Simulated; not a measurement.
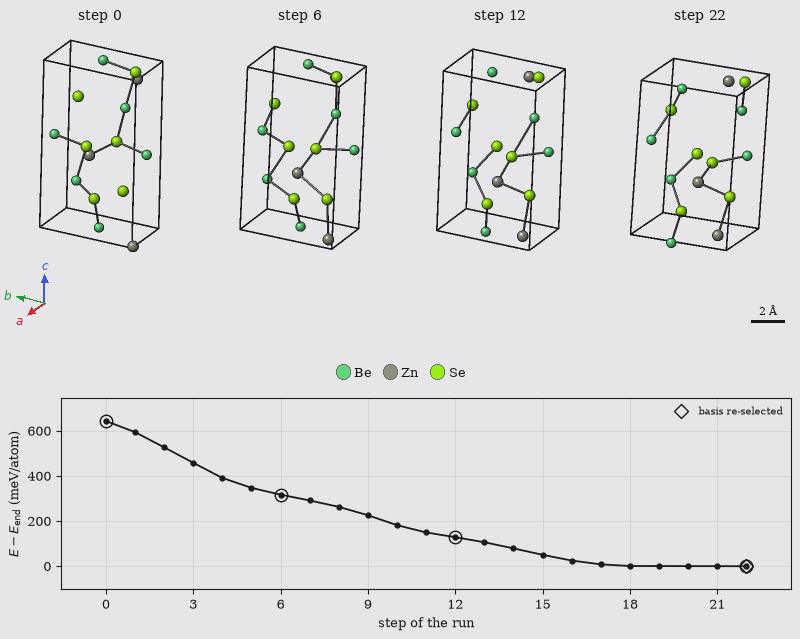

Frames of a relaxation of a crystal of Be$_{2}$ZnSe$_{3}$ (a generated structure, set up in P1) (coarse preliminary run), marked on the history of the run. A ball-and-stick model of the cell of the calculation, seen from a free direction.

Computed with DFT PBE, scalar-relativistic, plane waves, PAW.

Input file:
```yaml
crystal:
  lattice:
    - [0.0124632174, 0.0025223858, 3.3700032484]
    - [3.1266087728, -5.5880118194, 0.0072657379]
    - [9.6574753049, 5.7412944945, 0.0386178073]
  atoms:
    - { symbol: Be, position: [0.4997128787, 0.5024840513, 1.001842866] }
    - { symbol: Be, position: [0.5347250393, -0.0028647998, 0.5032176375] }
    - { symbol: Be, position: [0.4999654692, 0.7608367771, 0.2503519141] }
    - { symbol: Be, position: [0.5065109613, 0.2493746982, 0.7487155942] }
    - { symbol: Zn, position: [-0.0250610269, 0.4913433496, 0.4912286378] }
    - { symbol: Zn, position: [-0.0751361196, 1.0090752138, 0.0003118241] }
    - { symbol: Se, position: [0.0452703743, 0.6904049865, 0.0974448989] }
    - { symbol: Se, position: [0.9879381061, 0.1972194581, 0.6106115862] }
    - { symbol: Se, position: [0.0258326649, 0.794508363, 0.3947473095] }
    - { symbol: Se, position: [0.0226479589, 0.2860805077, 0.9013662054] }
    - { symbol: Se, position: [0.4994161359, 0.2522497698, 0.2505348301] }
    - { symbol: Se, position: [0.4781775578, 0.7692876248, 0.7496266962] }
basis:
  ecutwfc: 420
kpoints:
  mp_grid: { grid: [6, 4, 2] }
hamiltonian:
  xc: pbe
scf:
  occupations: { method: gaussian, width: 0.2 }
  lower_state_search: "off"
output:
  forces: true
  stress: true
  eigenvalues: true
relax:
  adjacent_minimum: "off"
  f_tol: 0.025
  max_steps: 60
  cell: { stress_tol: 0.25 }
```

Command:
```bash
dft run input.yaml --threads 1 --pin off --max-ram 2560MiB --backend cpu --events-out ev --progress --plain --runs-dir out
```

Describe the path.

Answer. The largest move relative to the cell is that of Be1, 1.58 Å along [3 2 −1]. Largest moves by element: Be 1.58 Å, Zn 1.26 Å, Se 0.84 Å. Cell: a 3.370 → 3.675 Å (+9.0 %), b 6.403 → 6.433 Å (+0.5 %), c 11.235 → 10.309 Å (−8.2 %), α 91.5° → 94.8°, β 89.6° → 93.0°, γ 89.9° → 82.5°. Volume −0.7 %. Near-neighbour distances that change, for instance: Be1–Se10 2.394 → 4.289 Å, Be4–Se8 2.255 → 3.935 Å, Be2–Se9 2.463 → 4.025 Å, Be3–Se7 2.538 → 3.963 Å. New near contacts form: Be1–Se12 (3.35 → 2.20 Å), Be2–Se12 (3.17 → 2.23 Å), Be3–Se11 (3.15 → 2.35 Å), Be4–Se12 (3.08 → 2.22 Å). Near contacts open: Be1–Se10 (2.39 → 4.29 Å), Be2–Se9 (2.46 → 4.03 Å), Be3–Se7 (2.54 → 3.96 Å), Be4–Se8 (2.26 → 3.94 Å). Among the angles between lasting bonds that change: Se7–Be1–Se10 177.8° → 108.1°, Se8–Be2–Se9 176.6° → 113.3°, Be2–Se8–Be4 154.4° → 94.9°. The space group stays P1 (No. 1). The energy falls by 644 meV per atom in 21 accepted moves (22 points after the start). The largest force component goes from 2.8 to 0.021 eV/Å. The pressure goes from −1.26 to 0.04 GPa. The SCF was repeated once at an unchanged geometry on a basis and grid sized afresh for the cell, which shifted the energy by 0.4 meV per atom at most. Cost: 6.6 min on 1 thread of AMD EPYC 9R45 96-Core Processor (Zen 5), with other jobs on the host, peak memory 0.84 GiB. Energy changes below include the shifts from bases selected anew. From step 0 to 6: Zn5 moves most (0.96 Å), volume −1.9 %, energy −326 meV per atom. From step 6 to 12: Be1 moves most (0.85 Å), volume +2.8 %, energy −189 meV per atom. From step 12 to 22: Be4 moves most (0.95 Å), volume −1.6 %, energy −129 meV per atom.
